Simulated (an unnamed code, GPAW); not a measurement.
# Geometry or basis: what sets the conductance of a Na chain with two Fe atoms in line, part 3 of 4

Aim: the conductance of a Na chain with two Fe atoms in line after relaxation, and whether geometry, basis or functional moves it most.

GPAW 26.7.0 and the unnamed code; unnamed-code plane waves; relaxation of the junction with the lead ends held; PAW set soft_1 (the session's first sound run).

So far. Step 2 (Relaxation): The relaxation lowered the energy of the cell by 0.568 eV.

### Step 3. Plane-wave reference (PBE) (continued)

Level of this step: unnamed-code plane waves; Landauer transmission by layers, zero bias; PAW set soft_1 (unnamed code).

The valence density, planar mean (density) oscillates, so the rows of the table below give means over windows of 3.3 Å about each position, cut where the curve ends. Its first 14 maxima inside the range that stand out by 2 % of the span (Å: e/Å³): 1.7: 0.146, 4.9: 0.146, 8.3: 0.146, 11.5: 0.146, 14.9: 0.146, 19.5: 0.146, 22.5: 0.366, 24.6: 0.235, 27.8: 0.147, 31.5: 0.147, 35.7: 0.146, 39.0: 0.146, 42.3: 0.146, 45.6: 0.146. Its minima: 3.4: 0.00431, 6.5: 0.00440, 10.1: 0.00420, 12.9: 0.00469, 17.3: 0.00197, 20.5: 0.00660, 23.6: 0.0272, 26.7: 0.00424, 29.2: 0.00387, 33.7: 0.00252, 37.5: 0.00464, 40.6: 0.00422, 44.1: 0.00440, 47.3: 0.00431.

The valence density, planar mean by z; means over each step:

| z (Å) | density (e/Å³) | rho spin (e/Å³) |
| --- | --- | --- |
| 1.65 | 0.0337 | 2.7e-5 |
| 4.95 | 0.0337 | -1.7e-5 |
| 8.25 | 0.0337 | 5.4e-5 |
| 11.55 | 0.0337 | -3.1e-5 |
| 14.85 | 0.0334 | 9.4e-5 |
| 18.15 | 0.0286 | 7.0e-5 |
| 21.45 | 0.0915 | 0.0109 |
| 24.75 | 0.0677 | 0.0119 |
| 28.05 | 0.0331 | -3.3e-4 |
| 31.35 | 0.0332 | -2.5e-5 |
| 34.65 | 0.0320 | 2.3e-4 |
| 37.95 | 0.0339 | -2.8e-4 |
| 41.25 | 0.0335 | 2.5e-4 |
| 44.55 | 0.0338 | -2.5e-4 |
| 47.85 | 0.0336 | 2.5e-4 |

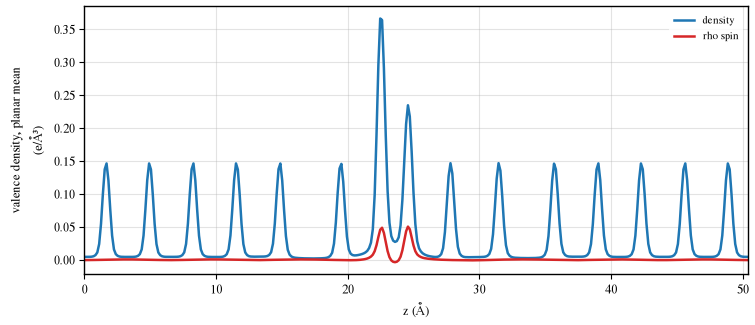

Valence density, planar mean against z.

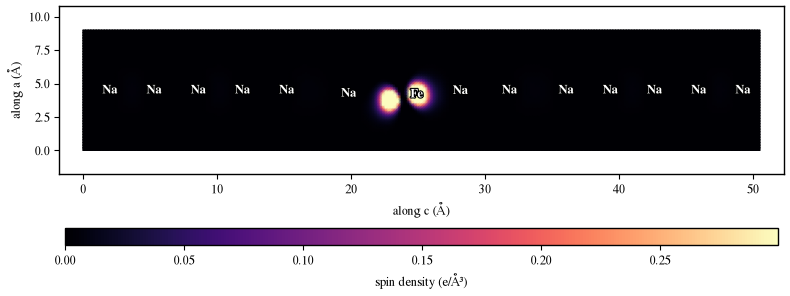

Spin density in the ca plane at fractional y = 0.485, with atoms of Na and Fe within 0.2 Å of it.

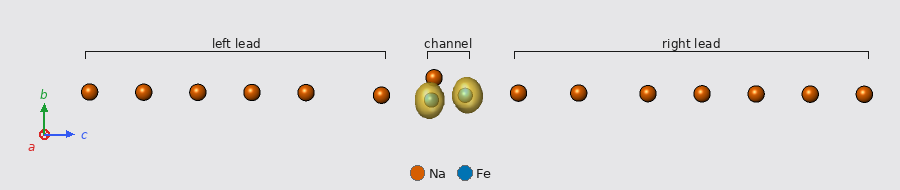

Surface of spin density = 0.086 e/Å³, which holds about 70 % of the integral of its size.

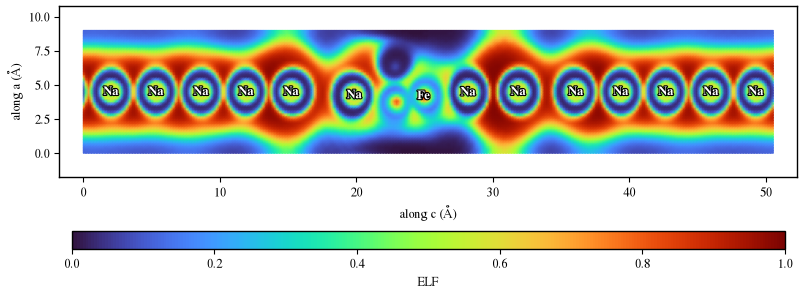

ELF in the ca plane at fractional y = 0.485, with atoms of Na and Fe within 0.2 Å of it. It is the smooth field of the valence electrons, not physical close to the nuclei.

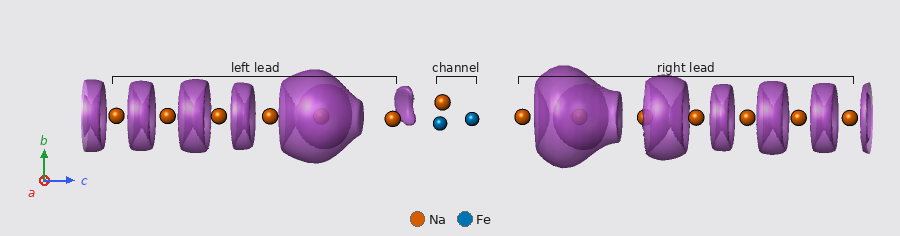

Surface of ELF = 0.85.

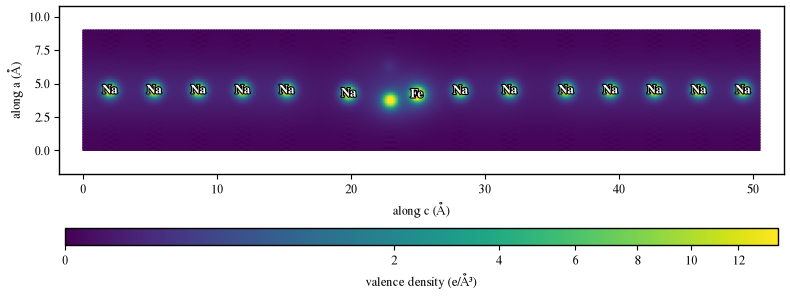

Valence density in the ca plane at fractional y = 0.485, with atoms of Na and Fe within 0.2 Å of it. It is the smooth field of the valence electrons, not physical close to the nuclei. The colour scale is stretched toward low values.

T at the Fermi level is 0.323 of 1 open channels a spin.

### Step 4. GPAW, dzp

Localised orbitals split the wire into layers that couple to their neighbours alone, which is what the Green's function method needs; double zeta with polarisation is the usual level for numbers.

This step: GPAW LCAO, PAW setups; Landauer transmission from Green's functions with principal layers (ASE), zero bias (GPAW 26.7.0).

run.py reads:

```python
import json
import numpy as np
from ase import Atoms
from ase.transport.calculators import TransportCalculator
from gpaw import GPAW, FermiDirac
from gpaw.lcao.tools import get_lcao_hamiltonian
from scipy.linalg import eigh

# The junction with lead layers at both ends, along the third cell vector
device = Atoms(
    ['Na', 'Na', 'Na', 'Na', 'Na', 'Na', 'Na', 'Fe', 'Fe', 'Na', 'Na', 'Na', 'Na', 'Na', 'Na', 'Na'],
    positions=[
        [4.50000, 4.50000, 1.65000],
        [4.50000, 4.50000, 4.95000],
        [4.50000, 4.50000, 8.25000],
        [4.50000, 4.50000, 11.55000],
        [4.50000, 4.50000, 14.85000],
        [4.26063, 4.36449, 19.47745],
        [6.22048, 5.37783, 22.48151],
        [3.74739, 4.09644, 22.57855],
        [4.19587, 4.37400, 24.59613],
        [4.46503, 4.51037, 27.81532],
        [4.49951, 4.52325, 31.48448],
        [4.50000, 4.50000, 35.70800],
        [4.50000, 4.50000, 39.00800],
        [4.50000, 4.50000, 42.30800],
        [4.50000, 4.50000, 45.60800],
        [4.50000, 4.50000, 48.90800]],
    cell=[[9.0, 0.0, 0.0], [0.0, 9.0, 0.0], [0.0, 0.0, 50.558]],
    pbc=True,
    magmoms=[0.0, 0.0, 0.0, 0.0, 0.0, 0.0, 0.0, 3.0, 3.0, 0.0, 0.0, 0.0, 0.0, 0.0, 0.0, 0.0])

# One principal layer of the lead: the first 4 atoms of the device
lead = Atoms(
    ['Na', 'Na', 'Na', 'Na'],
    positions=[
        [4.50000, 4.50000, 1.65000],
        [4.50000, 4.50000, 4.95000],
        [4.50000, 4.50000, 8.25000],
        [4.50000, 4.50000, 11.55000]],
    cell=[[9.0, 0.0, 0.0], [0.0, 9.0, 0.0], [0.0, 0.0, 13.2]],
    pbc=True,
    magmoms=[0.0, 0.0, 0.0, 0.0])

settings = dict(mode='lcao', basis='dzp', xc='PBE', h=0.18,
                occupations=FermiDirac(0.1), maxiter=250,
                mixer=dict(beta=0.05, nmaxold=8, weight=100.0),
                convergence=dict(density=0.0001))
energies = np.arange(-2, 2 + 1e-9, 0.025)
eta = 0.0001
n1, n2 = 1, 1
# k and -k transmit alike, so half of the mesh across the current serves
mesh = [(i, j) for i in range(n1) for j in range(n2) if (i, j) <= (-i % n1, -j % n2)]
weights = np.array([1 if (i, j) == (-i % n1, -j % n2) else 2 for i, j in mesh]) / (n1 * n2)

# [... helper functions left out ...]
fermi_lead = ground_state(lead, (1, 1, 9), 'lead.txt')
fermi_device = ground_state(device, (1, 1, 2), 'device.txt')
# [... loop over the mesh left out, but for ...]
        # Shift the lead onto the potential of the device's first layer
        shift = ((H[:, 0, 0] - H0[:, 0, 0]) / S0[0, 0]).real.mean()
# [...]
kT = 8.617333e-5 * 300
bias = [0.1, 0.2, 0.5, 1.0, 1.5, 2.0]
# [... integrals and printing left out ...]
```

Launch:

```bash
> OMP_NUM_THREADS=1 OPENBLAS_NUM_THREADS=1 python run.py
```

Numbers of over 12 decimals in the logs are rounded to 6 here.

The program printed:

```text
basis functions: device 268, principal layer 68
Fermi level: lead -2.4843 eV, device -2.3348 eV; lead shifted by -0.0014 eV
largest coupling past the next layer 4.16e-12 eV, largest misfit of the first layer 0.054 eV
  E-E_F (eV)   T up        T down      channels up  channels down
    -2.000    6.2700e-12  5.2486e-12    0.0000    0.0000
    -1.975    6.2571e-12  5.2255e-12    0.0000    0.0000
    -1.950    6.2455e-12  5.2024e-12    0.0000    0.0000
    -1.925    6.2355e-12  5.1792e-12    0.0000    0.0000
    -1.900    6.2272e-12  5.1560e-12    0.0000    0.0000
    -1.875    6.2212e-12  5.1326e-12    0.0000    0.0000
    -1.850    6.2177e-12  5.1092e-12    0.0000    0.0000
    -1.825    6.2176e-12  5.0856e-12    0.0000    0.0000
    -1.800    6.2215e-12  5.0620e-12    0.0000    0.0000
    -1.775    6.2307e-12  5.0383e-12    0.0000    0.0000
    -1.750    6.2469e-12  5.0145e-12    0.0000    0.0000
    -1.725    6.2724e-12  4.9907e-12    0.0000    0.0000
    -1.700    6.3109e-12  4.9668e-12    0.0000    0.0000
    -1.675    6.3684e-12  4.9429e-12    0.0000    0.0000
    -1.650    6.4548e-12  4.9189e-12    0.0000    0.0000
    -1.625    6.5889e-12  4.8951e-12    0.0000    0.0000
[...]
1.825    1.1475e+00  3.7822e-01    3.0000    3.0000
     1.850    1.1981e+00  7.4403e-01    3.0000    3.0000
     1.875    1.2077e+00  9.0843e-01    3.0000    3.0000
     1.900    1.2091e+00  9.8346e-01    3.0000    3.0000
     1.925    1.2071e+00  1.0220e+00    3.0000    3.0000
     1.950    1.2023e+00  1.0377e+00    3.0000    3.0000
     1.975    1.1966e+00  1.0324e+00    3.0000    3.0000
     2.000    1.1957e+00  1.0083e+00    3.0000    3.0000
conductance at 300 K: 0.584 G0 a cell; thermopower -5.875 uV/K
current from the zero-bias T(E) at 0.1 V: 4.4916 uA
current from the zero-bias T(E) at 0.2 V: 8.7687 uA
current from the zero-bias T(E) at 0.5 V: 19.807 uA
current from the zero-bias T(E) at 1.0 V: 39.572 uA
current from the zero-bias T(E) at 1.5 V: 54.511 uA
current from the zero-bias T(E) at 2.0 V: 72.61 uA
```

Numbers from this step:

```
conductance                                    : 0.5840 G₀
thermopower                                    : -5.875 μV/K
largest coupling past the next principal layer : 4.16e-12 eV
largest misfit of the first principal layer    : 0.05380 eV
shift that aligns the lead                     : -0.001350 eV
basis functions of the junction                : 268
basis functions of a principal layer           : 68
transmission at the Fermi level, spin up       : 0.9195
transmission at the Fermi level, spin down     : 0.2600
```

Each spin. The transmission, zone mean by energy, zero at the Fermi level:

| energy (eV) | T, spin up | T, spin down |
| --- | --- | --- |
| -2.000 | 6.3e-12 | 5.2e-12 |
| -1.800 | 6.2e-12 | 5.1e-12 |
| -1.600 | 6.8e-12 | 4.9e-12 |
| -1.400 | 4.0e-12 | 4.7e-12 |
| -1.200 | 4.5e-12 | 5.0e-12 |
| -1.000 | 1.8e-12 | 2.3e-10 |
| -0.800 | 1.1e-5 | 2.8e-5 |
| -0.600 | 0.0125 | 0.0251 |
| -0.400 | 0.210 | 0.266 |
| -0.200 | 0.676 | 0.432 |
| 0.000 | 0.919 | 0.260 |
| 0.050 | 0.971 | 0.279 |
| 0.200 | 0.00446 | 0.533 |
| 0.400 | 0.626 | 0.985 |
| 0.600 | 0.884 | 0.199 |
| 0.800 | 0.895 | 0.956 |
| 1.000 | 0.923 | 0.962 |
| 1.200 | 0.899 | 0.789 |
| 1.400 | 0.882 | 0.0208 |
| 1.550 | 0.943 | 0.520 |
| 1.600 | 0.924 | 0.833 |
| 1.700 | 0.658 | 0.970 |
| 1.800 | 0.992 | 0.435 |
| 2.000 | 1.20 | 1.01 |

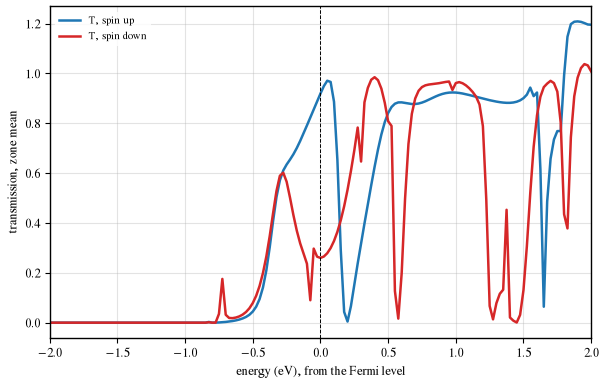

Transmission, zone mean, plotted against energy.

Crossings of the lead's bands, unfolded to its shortest repeat. The open channels, zone mean by energy, zero at the Fermi level:

| energy (eV) | channels, spin up | channels, spin down |
| --- | --- | --- |
| -1.000 | 0 | 0 |
| -0.800 | 1 | 1 |
| -0.600 | 1 | 1 |
| -0.400 | 1 | 1 |
| -0.200 | 1 | 1 |
| 0.000 | 1 | 1 |
| 0.200 | 1 | 1 |
| 0.400 | 1 | 1 |
| 0.600 | 1 | 1 |
| 0.800 | 1 | 1 |
| 1.000 | 1 | 1 |
| 1.200 | 1 | 1 |
| 1.400 | 1 | 1 |
| 1.600 | 1 | 1 |
| 1.800 | 3 | 3 |
| 2.000 | 3 | 3 |

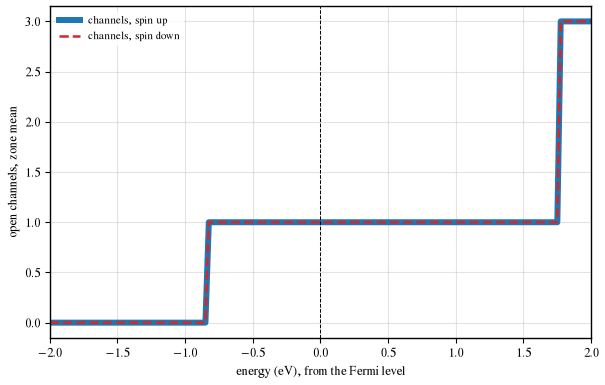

Open channels, zone mean, plotted against energy.

Not self-consistent under bias; the bias window is split evenly. Current through one cell, from the zero-bias transmission against bias:

| bias (V) | current through one cell, from the zero-bias transmission (μA) |
| --- | --- |
| 0.100 | 4.49 |
| 0.200 | 8.77 |
| 0.500 | 19.8 |
| 1.000 | 39.6 |
| 1.500 | 54.5 |
| 2.000 | 72.6 |

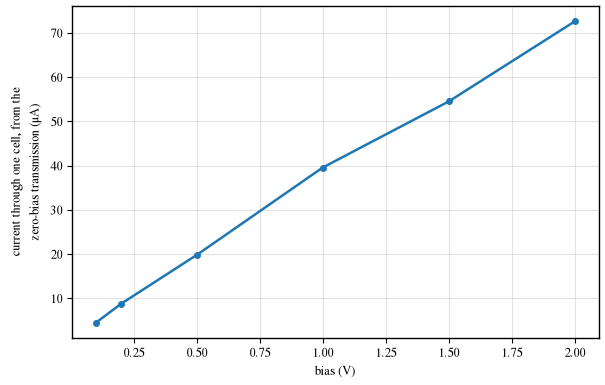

Current through one cell, from the zero-bias transmission, plotted against bias.

Transmission of the three most open eigenchannels against energy, zero at the Fermi level:

| energy (eV) | channel 1 up | channel 2 up | channel 3 up | channel 1 down | channel 2 down | channel 3 down |
| --- | --- | --- | --- | --- | --- | --- |
| -1.000 | 1.1e-12 | 0 | 0 | 2.3e-10 | 0 | 0 |
| -0.500 | 0.0446 | 2.6e-12 | 0 | 0.0789 | 2.7e-12 | 0 |
| 0.000 | 0.919 | 2.5e-12 | 0 | 0.260 | 4.0e-12 | 0 |
| 0.500 | 0.841 | 1.7e-12 | 0 | 0.808 | 1.9e-12 | 0 |
| 1.000 | 0.923 | 0 | 0 | 0.962 | 0 | 0 |
| 1.500 | 0.901 | 3.8e-12 | 0 | 0.131 | 1.9e-12 | 0 |
| 2.000 | 0.779 | 0.221 | 0.195 | 0.909 | 0.0598 | 0.0394 |

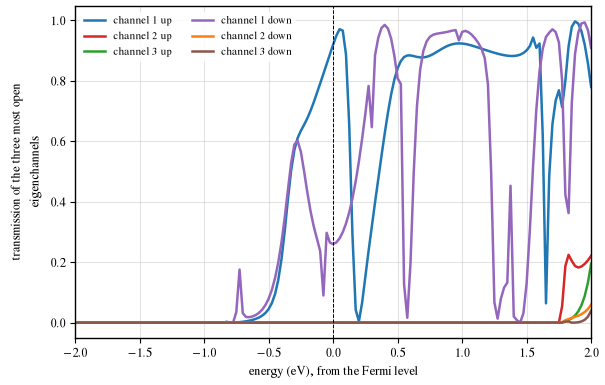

Transmission of the three most open eigenchannels against energy.

Site moment by atom:

| atom | site moment (μB) |
| --- | --- |
| Na1 | 0.00 |
| Na2 | 0.00 |
| Na3 | 0.00 |
| Na4 | 0.00 |
| Na5 | 0.00 |
| Na6 | 0.00 |
| Na7 | -0.02 |
| Fe8 | 2.96 |
| Fe9 | 3.00 |
| Na10 | -0.01 |
| Na11 | 0.00 |
| Na12 | 0.00 |
| Na13 | 0.00 |
| Na14 | 0.00 |
| Na15 | 0.00 |
| Na16 | 0.00 |

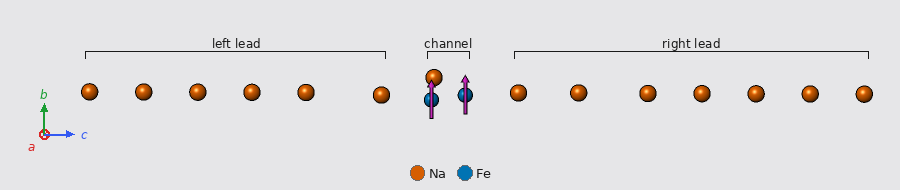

Site moment as arrows, the longest 3.00 μB. Up and down stand for the sign. Arrows give size and sign along the axis of quantisation, drawn up and down the page.

At the Fermi level T is 0.590 against 0.323 in plane waves. Couplings past the next layer reach 4.2e-12 eV, small enough to drop; the matrix elements of the cell's first layer differ from the bulk lead's by up to 0.054 eV. That layer keeps its own values in the calculation, and only beyond it is the lead taken as perfect. The Fermi levels of lead and junction count from different zeros of potential, one for each periodic cell; with both set to zero, the small remaining shift is what aligns them. By hand: G = 0.5840 × 77.48 μS = 45.2 μS, a resistance of 22.1 kΩ; at 0.1 V a linear junction would pass 4.52 μA, and the integral over the bias window gives 4.49 μA. Mott's formula, S = -(π²/3)(k_B²T/e) d ln T/dE, has the prefactor 7.33 μV/K·eV at 300 K; T = 0.5762 at -0.025 eV and 0.6074 at 0.025 eV give a slope of 1.05 per eV and S = -7.71 μV/K, beside -5.87 μV/K from the thermal integral, which interpolates the same grid.

### Step 5. Single-zeta polarised basis

The second zeta is dropped, the polarisation orbitals stay.

Edit run.py of step 4 so:

```diff
@@ -44,3 +44,3 @@
 
-settings = dict(mode='lcao', basis='dzp', xc='PBE', h=0.18,
+settings = dict(mode='lcao', basis='szp(dzp)', xc='PBE', h=0.18,
                 occupations=FermiDirac(0.1), maxiter=250,
```

The program printed:

```text
basis functions: device 158, principal layer 40
Fermi level: lead -2.5058 eV, device -2.3334 eV; lead shifted by -0.0003 eV
largest coupling past the next layer 4.06e-12 eV, largest misfit of the first layer 0.048 eV
  E-E_F (eV)   T up        T down      channels up  channels down
    -2.000    2.8643e-12  1.8261e-12    0.0000    0.0000
    -1.975    3.0871e-12  1.8095e-12    0.0000    0.0000
    -1.950    3.5399e-12  1.7934e-12    0.0000    0.0000
[...]
1.975    1.3681e+00  3.5536e-01    3.0000    3.0000
     2.000    1.5582e+00  5.4607e-01    3.0000    3.0000
conductance at 300 K: 0.38541 G0 a cell; thermopower 38.34 uV/K
current from the zero-bias T(E) at 0.1 V: 3.1416 uA
current from the zero-bias T(E) at 0.2 V: 6.9376 uA
current from the zero-bias T(E) at 0.5 V: 21.63 uA
current from the zero-bias T(E) at 1.0 V: 47.119 uA
current from the zero-bias T(E) at 1.5 V: 61.453 uA
current from the zero-bias T(E) at 2.0 V: 79.588 uA
```

Numbers from this step:

```
conductance                                    : 0.3854 G₀
thermopower                                    : 38.34 μV/K
largest coupling past the next principal layer : 4.06e-12 eV
largest misfit of the first principal layer    : 0.04780 eV
shift that aligns the lead                     : -2.55e-4 eV
basis functions of the junction                : 158
basis functions of a principal layer           : 40
transmission at the Fermi level, spin up       : 0.09149
transmission at the Fermi level, spin down     : 0.5087
```

Each spin. Table of transmission, zone mean by energy, zero at the Fermi level:

| energy (eV) | T, spin up | T, spin down |
| --- | --- | --- |
| -2.0000 | 2.9e-12 | 1.8e-12 |
| -1.7500 | 1.4e-12 | 1.7e-12 |
| -1.5000 | 2.2e-12 | 1.9e-12 |
| -1.2500 | 2.3e-12 | 7.3e-11 |
| -1.0000 | 0 | 0 |
| -0.7500 | 0.00144 | 0.00134 |
| -0.5000 | 0.0909 | 0.0581 |
| -0.2500 | 0.777 | 0.547 |
| -0.1000 | 0.976 | 0.465 |
| 0.0000 | 0.0915 | 0.509 |
| 0.2500 | 0.692 | 0.873 |
| 0.3250 | 0.883 | 0.948 |
| 0.5000 | 0.914 | 0.781 |
| 0.7500 | 0.882 | 0.980 |
| 1.0000 | 0.964 | 0.961 |
| 1.0500 | 0.967 | 0.940 |
| 1.2500 | 0.948 | 0.850 |
| 1.5000 | 0.968 | 0.190 |
| 1.7500 | 0.0281 | 0.0870 |
| 2.0000 | 1.56 | 0.546 |

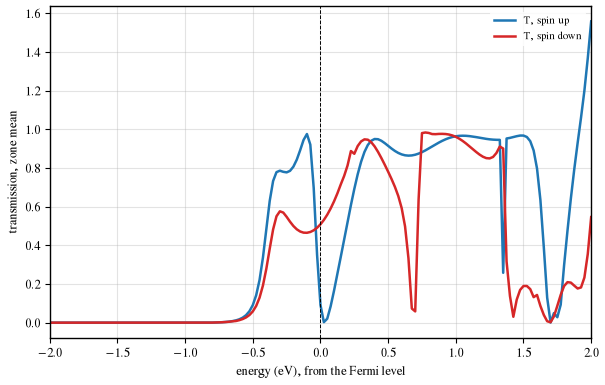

Transmission, zone mean against energy.

The conductance, 0.385 G₀, lies 34 % below that of the dzp run.

### Step 6. GPAW, sz: basis = "sz(dzp)"

The minimal basis is the cheapest rung: no second zeta and no polarisation.

Edit run.py of step 5 so:

```diff
@@ -44,3 +44,3 @@
 
-settings = dict(mode='lcao', basis='szp(dzp)', xc='PBE', h=0.18,
+settings = dict(mode='lcao', basis='sz(dzp)', xc='PBE', h=0.18,
                 occupations=FermiDirac(0.1), maxiter=250,
```

The program printed:

```text
basis functions: device 110, principal layer 28
Fermi level: lead -2.4843 eV, device -2.2934 eV; lead shifted by -0.0005 eV
largest coupling past the next layer 4.26e-12 eV, largest misfit of the first layer 0.080 eV
  E-E_F (eV)   T up        T down      channels up  channels down
    -2.000    4.0164e-15  3.5475e-16    0.0000    0.0000
    -1.975    2.7935e-16  3.5607e-16    0.0000    0.0000
    -1.950    4.6300e-17  3.5817e-16    0.0000    0.0000
[...]
1.975    1.4882e+00  4.9573e-01    3.0000    3.0000
     2.000    1.6367e+00  6.6719e-01    3.0000    3.0000
conductance at 300 K: 0.44677 G0 a cell; thermopower 36.17 uV/K
current from the zero-bias T(E) at 0.1 V: 3.5321 uA
current from the zero-bias T(E) at 0.2 V: 7.3715 uA
current from the zero-bias T(E) at 0.5 V: 20.581 uA
current from the zero-bias T(E) at 1.0 V: 44.514 uA
current from the zero-bias T(E) at 1.5 V: 58.022 uA
current from the zero-bias T(E) at 2.0 V: 74.563 uA
```

This step gave:

| Property | Result |
| --- | --- |
| conductance | 0.4468 G₀ |
| thermopower | 36.17 μV/K |
| largest coupling past the next principal layer | 4.26e-12 eV |
| largest misfit of the first principal layer | 0.08024 eV |
| shift that aligns the lead | -4.63e-4 eV |
| basis functions of the junction | 110 |
| basis functions of a principal layer | 28 |
| transmission at the Fermi level, spin up | 0.2819 |
| transmission at the Fermi level, spin down | 0.5358 |

The conductance, 0.447 G₀, lies 23 % below that of the dzp run.

(Continued in part 4 of 4.)

[Logs are printed without paths, hosts, clocks, repeated set-up lines and the standing remarks that a program may print on its own settings, such as how far it seeks lower states.]

[Hosts, paths, dates, database ids (printed as entryN), source tags and the programs' standing remarks are cut or masked in the printed files.]
